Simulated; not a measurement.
## Run report: C₃H₈Ga, geometry relaxation (part 1 of 2)

System: C₃H₈Ga, multiplicity 2.
Method: wB97X-V/def2-SVP, UKS.

Figures and captions count atoms from 1; the log counts them from 0 in places.

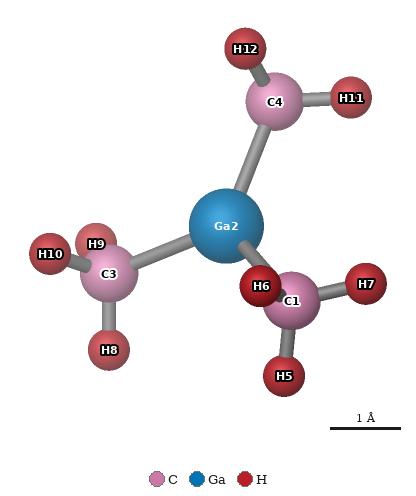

Figure 1. The starting structure (ball-and-stick view, seen at a tilt; atoms are numbered from 1 in the order of the input). Sticks mark near contacts.

## The input
```yaml
basis:
  gaussian: {orbitals: def2-SVP}
crystal:
  periodic: [false, false, false]
  atoms:
    - symbol: C
      position_ang: [-0.386610, 1.662740, -0.990030]
    - symbol: Ga
      position_ang: [0.030950, -0.015220, -0.033330]
    - symbol: C
      position_ang: [1.404300, -0.017040, 1.387570]
    - symbol: C
      position_ang: [-0.984810, -1.662120, -0.433110]
    - symbol: H
      position_ang: [0.495980, 2.295540, -1.105570]
    - symbol: H
      position_ang: [-1.118900, 2.235600, -0.410630]
    - symbol: H
      position_ang: [-0.822360, 1.479540, -1.974110]
    - symbol: H
      position_ang: [2.207150, 0.693340, 1.179140]
    - symbol: H
      position_ang: [1.838150, -1.007150, 1.540450]
    - symbol: H
      position_ang: [0.944020, 0.286540, 2.334210]
    - symbol: H
      position_ang: [-1.317660, -1.695390, -1.472580]
    - symbol: H
      position_ang: [-1.882270, -1.692900, 0.194460]
total_charge: 0
magnetization: {spin_polarized: true, initial_magnetization: 1}
hamiltonian: {xc: {name: wB97X-V}}
relax: {}
```

Launch command:
```bash
dft run molecule.yaml --threads 8 --pin off --max-ram 17400MiB --events-out events.jsonl --progress --plain --runs-dir runs
```

## Log
```
The last accepted step is kept in runs//last_step.txt (removed where the run ends without a failure and the disk answers)
Functional definition: wB97X-V
  name "wB97X-V"
  parameter omega = 0.3/bohr
  parameter cx = 0.167
  parameter cx1 = 0.603
  parameter cx2 = 1.194
  parameter css0 = 0.556
  parameter css1 = -0.257
  parameter cos0 = 1.219
  parameter cos1 = -1.850
  parameter b = 6.0
  parameter c = 0.01
  exchange = spin_sum(e_x_unif_sr(omega)*poly(b97_u_x, 1 - cx, cx1, cx2)) + cx*exact_x_sr(omega) + exact_x_lr(omega)
  correlation = spin_sum(e_c_pw_same_spin*poly(b97_u_same, css0, css1))
      + integral(e_c_pw_opposite_spin*poly(b97_u_opposite, cos0, cos1)) + vv10(b, c)
1268 factors; integrals over basis functions are off by at most 3.8e-4 eV
391 factors; integrals over basis functions are off by at most 4.5e-7 eV
mean field evaluation 1: about -55597.7716 eV, gradient 3.3e1 eV
mean field evaluation 2: about -55600.3334 eV, gradient 2.5e1 eV
mean field evaluation 4: about -55602.7570 eV, gradient 9.6e-1 eV
mean field evaluation 8: about -55602.7800 eV, gradient 7.6e-2 eV
mean field evaluation 16: about -55602.7804 eV, gradient 1.7e-4 eV
mean field -55602.78036944 eV, -2043.3644896588 hartree, gradient 3.5e-5 eV, S^2 0.753389; 0 other end points of the search recorded, 0 dependent functions left out
the calculation of the forces begins
reference -55602.78036759 eV, -2043.3644895907 hartree; 29, 28 occupied and 85, 86 virtual orbitals, 1268 factors
relax step   1: F+E_penalty+E_count = -55602.78036944 eV  Δ(F+E_penalty+E_count) = +0.000e0 eV  max|allowed force component| = 1.690e0 eV/Å  Δτ_max = 0.0000 Å  (33 SCF iters, accepted)
these checks for a lower state are left out or cut short: starts, cluster_reference, orbital_swaps, neighbouring_geometries, increment
1268 factors; integrals over basis functions are off by at most 4.9e-4 eV
391 factors; integrals over basis functions are off by at most 4.5e-7 eV
mean field -55602.97908439 eV, -2043.3717922984 hartree, gradient 2.4e-5 eV, S^2 0.753808; 0 other end points of the search recorded, 0 dependent functions left out
[... from here on the field's lines of each further geometry are left out, up to the last ...]
relax step   2: F+E_penalty+E_count = -55602.97908439 eV  Δ(F+E_penalty+E_count) = -1.987e-1 eV  max|allowed force component| = 1.779e0 eV/Å  Δτ_max = 0.1947 Å  (37 SCF iters, accepted)
relax step   3: F+E_penalty+E_count = -55603.09848501 eV  Δ(F+E_penalty+E_count) = -1.194e-1 eV  max|allowed force component| = 8.030e-1 eV/Å  Δτ_max = 0.1803 Å  (36 SCF iters, accepted)
relax step   4: F+E_penalty+E_count = -55603.16507846 eV  Δ(F+E_penalty+E_count) = -6.659e-2 eV  max|allowed force component| = 3.645e-1 eV/Å  Δτ_max = 0.2000 Å  (37 SCF iters, accepted)
relax step   5: F+E_penalty+E_count = -55603.20374919 eV  Δ(F+E_penalty+E_count) = -3.867e-2 eV  max|allowed force component| = 1.956e-1 eV/Å  Δτ_max = 0.2000 Å  (36 SCF iters, accepted)
relax step   6: F+E_penalty+E_count = -55603.22784064 eV  Δ(F+E_penalty+E_count) = -2.409e-2 eV  max|allowed force component| = 1.649e-1 eV/Å  Δτ_max = 0.2000 Å  (36 SCF iters, accepted)
relax step   7: F+E_penalty+E_count = -55603.23913155 eV  Δ(F+E_penalty+E_count) = -1.129e-2 eV  max|allowed force component| = 1.619e-1 eV/Å  Δτ_max = 0.2000 Å  (36 SCF iters, accepted)
relax step   8: F+E_penalty+E_count = -55603.23501045 eV  Δ(F+E_penalty+E_count) = +4.121e-3 eV  max|allowed force component| = 3.105e-1 eV/Å  Δτ_max = 0.0675 Å  (33 SCF iters, rejected (line search))
relax step   9: F+E_penalty+E_count = -55603.24142544 eV  Δ(F+E_penalty+E_count) = -2.294e-3 eV  max|allowed force component| = 2.811e-2 eV/Å  Δτ_max = 0.0328 Å  (34 SCF iters, accepted)
relax step  10: F+E_penalty+E_count = -55603.24199769 eV  Δ(F+E_penalty+E_count) = -5.722e-4 eV  max|allowed force component| = 2.774e-3 eV/Å  Δτ_max = 0.0396 Å  (33 SCF iters, accepted)
relax step  11: F+E_penalty+E_count = -55603.24207848 eV  Δ(F+E_penalty+E_count) = -8.079e-5 eV  max|allowed force component| = 2.561e-2 eV/Å  Δτ_max = 0.0365 Å  (32 SCF iters, accepted)
relax step  12: F+E_penalty+E_count = -55603.24219023 eV  Δ(F+E_penalty+E_count) = -1.118e-4 eV  max|allowed force component| = 1.043e-2 eV/Å  Δτ_max = 0.0102 Å  (30 SCF iters, accepted)
relax step  13: F+E_penalty+E_count = -55603.24233515 eV  Δ(F+E_penalty+E_count) = -1.449e-4 eV  max|allowed force component| = 8.116e-3 eV/Å  Δτ_max = 0.0168 Å  (30 SCF iters, accepted)
relax step  14: F+E_penalty+E_count = -55603.24251663 eV  Δ(F+E_penalty+E_count) = -1.815e-4 eV  max|allowed force component| = 4.200e-2 eV/Å  Δτ_max = 0.0582 Å  (33 SCF iters, accepted)
relax step  15: F+E_penalty+E_count = -55603.24263930 eV  Δ(F+E_penalty+E_count) = -1.227e-4 eV  max|allowed force component| = 2.963e-2 eV/Å  Δτ_max = 0.0041 Å  (30 SCF iters, accepted)
relax step  16: F+E_penalty+E_count = -55603.24280858 eV  Δ(F+E_penalty+E_count) = -1.693e-4 eV  max|allowed force component| = 1.174e-3 eV/Å  Δτ_max = 0.0153 Å  (30 SCF iters, accepted)
the calculation of the forces begins
reference -55603.24306058 eV, -2043.3814932444 hartree; 29, 28 occupied and 85, 86 virtual orbitals, 1269 factors
relax step  17: F+E_penalty+E_count = -55603.24306229 eV  Δ(F+E_penalty+E_count) = -2.537e-4 eV  max|allowed force component| = 9.900e-3 eV/Å  Δτ_max = 0.0446 Å  (31 SCF iters, accepted)
1269 factors; integrals over basis functions are off by at most 4.2e-4 eV
391 factors; integrals over basis functions are off by at most 4.7e-7 eV
mean field evaluation 128: about -55603.2431 eV, gradient 1.8e-3 eV
```

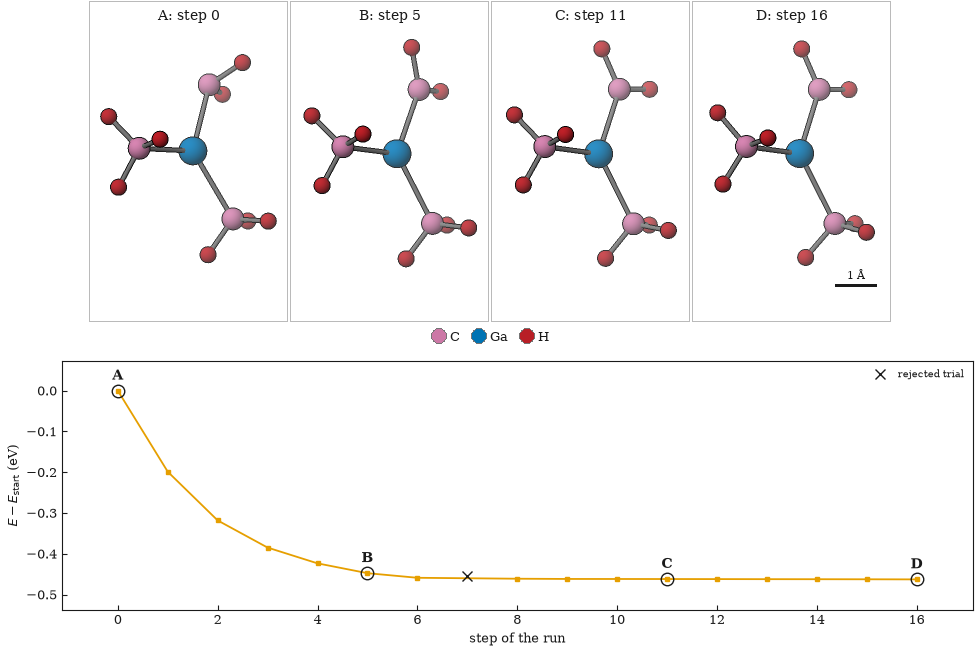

Figure 2. Frames of the relaxation (ball-and-stick view, seen at a tilt) above the curves, on which the letters mark them (the first geometry is step 0 here and step 1 in the log).

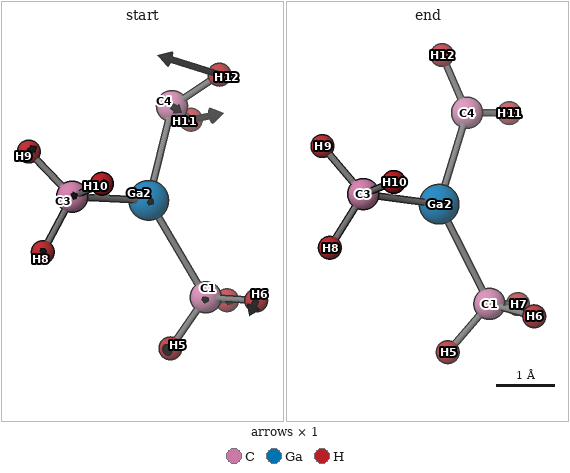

Figure 3. Before (left) and after (right) the relaxation, at one scale (ball-and-stick view, seen at a tilt). The black arrows give the displacements, at true length. The largest move after the best rigid fit is that of H12, 1.16 Å. Largest moves by element: H 1.16 Å, C 0.21 Å, Ga 0.12 Å. Distances before and after: Ga2–C4 1.976 → 1.947 Å, C1–H5 1.092 → 1.103 Å, C1–H6 1.096 → 1.105 Å, C1–Ga2 1.976 → 1.972 Å. Among the angles that change: Ga2–C4–H12 109.2° → 123.7°, Ga2–C4–H11 112.0° → 123.7°, H11–C4–H12 107.1° → 112.6°. After 16 geometry steps the energy has fallen by 0.463 eV. The largest force component goes from 1.7 to 0.0099 eV/Å. The line search rejected the trial step at point 7 (counted from 0) and went back. (Atoms are counted from 1 in the order of the input.)

```
mean field -55603.24306229 eV, -2043.3814933072 hartree, gradient 5.1e-5 eV, S^2 0.752623; 1 other end points of the search recorded, 0 dependent functions left out
the calculation of the forces begins
reference -55603.24306058 eV, -2043.3814932444 hartree; 29, 28 occupied and 85, 86 virtual orbitals, 1269 factors
Total energy: -55603.24306058 eV, -2043.3814932444 hartree
Atom 0 at    -0.317102     1.740954    -1.063330 Å, force    -0.002618     0.005759    -0.006721 eV/Å
Atom 1 at    -0.032317     0.082510    -0.035626 Å, force    -0.007206     0.000723     0.005360 eV/Å
Atom 2 at     1.282722    -0.009855     1.431296 Å, force     0.001451    -0.001372     0.003305 eV/Å
Atom 3 at    -1.109589    -1.488241    -0.439843 Å, force     0.003558    -0.002132    -0.008949 eV/Å
Atom 4 at     0.639049     2.233564    -1.309258 Å, force    -0.009664    -0.001943    -0.000598 eV/Å
Atom 5 at    -0.898371     2.460141    -0.457694 Å, force     0.007868    -0.004693    -0.003035 eV/Å
Atom 6 at    -0.874439     1.570247    -1.998869 Å, force     0.007626     0.002138     0.009900 eV/Å
Atom 7 at     2.146480     0.652783     1.256619 Å, force    -0.001915    -0.004019     0.002475 eV/Å
Atom 8 at     1.653371    -1.035148     1.595767 Å, force    -0.002976     0.007576    -0.000950 eV/Å
Atom 9 at     0.808866     0.319340     2.374374 Å, force     0.003266    -0.000922    -0.008097 eV/Å
Atom 10 at    -1.872772    -1.517775    -1.231347 Å, force     0.003316     0.000477     0.006952 eV/Å
Atom 11 at    -1.017957    -2.445039     0.094382 Å, force    -0.002706    -0.001591     0.000358 eV/Å
Dipole moment:    -0.019087    -0.018260     0.001531 e Å
```

## Trajectory as extended XYZ (Å, eV, eV/Å), 17 frames, from step=1 to step=17
```
12
Properties=species:S:1:pos:R:3:forces:R:3 step=1 energy=-55602.78037
C    -0.3866    1.6627   -0.9900   -0.0469  -0.3855   0.1075
Ga    0.0309   -0.0152   -0.0333    0.4665  -0.4190   0.2357
C     1.4043   -0.0170    1.3876   -0.2969   0.0506  -0.2817
C    -0.9848   -1.6621   -0.4331   -0.2016   1.6896  -0.1124
H     0.4960    2.2955   -1.1056    0.3185   0.1637  -0.0196
H    -1.1189    2.2356   -0.4106   -0.2243   0.1618   0.1799
H    -0.8224    1.4795   -1.9741   -0.1470  -0.0258  -0.3319
H     2.2071    0.6933    1.1791    0.2736   0.2443  -0.0510
H     1.8381   -1.0071    1.5405    0.1232  -0.3197   0.0317
H     0.9440    0.2865    2.3342   -0.1271   0.1010   0.3108
H    -1.3177   -1.6954   -1.4726    0.0449  -0.6291  -0.4628
H    -1.8823   -1.6929    0.1945   -0.1829  -0.6319   0.3939
12
Properties=species:S:1:pos:R:3:forces:R:3 step=2 energy=-55602.97908
C    -0.3766    1.6884   -0.9979    0.2249  -0.0383   0.0302
Ga    0.0654    0.0313   -0.0236   -0.3071  -0.2148  -0.0955
C     1.4235   -0.0001    1.4057   -0.1245  -0.1014  -0.1152
C    -1.0695   -1.5103   -0.4757   -1.7786  -0.7063  -0.0768
H     0.5192    2.3150   -1.1162    0.0373   0.1569  -0.0602
H    -1.1073    2.2674   -0.4095   -0.0538   0.0432   0.0555
H    -0.8202    1.5044   -1.9867   -0.0270  -0.0413  -0.0592
H     2.2464    0.7019    1.2073    0.0592   0.0527  -0.0233
H     1.8376   -1.0093    1.5448    0.0562  -0.0478   0.0351
H     0.9610    0.2999    2.3607   -0.0379   0.0232   0.0622
H    -1.3642   -1.8432   -1.5266    0.5704   0.4388   1.0171
H    -1.9073   -1.8819    0.2342    1.3810   0.4352  -0.7700
12
Properties=species:S:1:pos:R:3:forces:R:3 step=3 energy=-55603.09849
C    -0.3569    1.7278   -1.0058    0.1670  -0.0370   0.0175
Ga    0.0202    0.0508   -0.0309   -0.2121  -0.0364  -0.1309
C     1.3858   -0.0153    1.3893   -0.0633  -0.0756  -0.0204
C    -1.1246   -1.4774   -0.4663   -0.8030  -0.6973   0.4431
H     0.5461    2.3461   -1.1373   -0.0041   0.0363  -0.0182
H    -1.0741    2.3232   -0.4133   -0.0289   0.0151   0.0105
H    -0.8140    1.5475   -1.9909   -0.0189  -0.0035  -0.0255
H     2.2224    0.6714    1.1845    0.0076   0.0176  -0.0111
H     1.7855   -1.0318    1.5303    0.0182  -0.0073   0.0191
H     0.9356    0.2961    2.3486   -0.0054   0.0093   0.0249
H    -1.3300   -1.8729   -1.4880    0.1443   0.2918   0.3850
H    -1.7880   -2.0021    0.2962    0.7987   0.4870  -0.6939
12
Properties=species:S:1:pos:R:3:forces:R:3 step=4 energy=-55603.16508
C    -0.3445    1.7276   -1.0354    0.0764   0.0069   0.0264
Ga    0.0091    0.0646   -0.0328   -0.0392   0.0306  -0.0034
C     1.3647   -0.0275    1.3982   -0.0266   0.0209  -0.0225
C    -1.1263   -1.4642   -0.4366   -0.3399  -0.3085   0.1569
H     0.5540    2.3520   -1.1701    0.0019  -0.0036  -0.0174
H    -1.0695    2.3288   -0.4558   -0.0052  -0.0001  -0.0112
H    -0.7991    1.5335   -2.0200    0.0063   0.0045  -0.0133
H     2.1927    0.6804    1.2267   -0.0162  -0.0121   0.0067
H     1.7823   -1.0415    1.5069   -0.0023   0.0001   0.0090
H     0.9011    0.2413    2.3649    0.0065  -0.0051   0.0052
H    -1.4378   -1.7304   -1.4648    0.0180   0.0652   0.2281
H    -1.6187   -2.1012    0.3352    0.3205   0.2012  -0.3645
```

The run behind this (12 atoms in its input) took 30 s of wall time on 8 threads of AMD EPYC 9R45 (Zen 5). The host was shared, so the time is rough. The program was a development build.
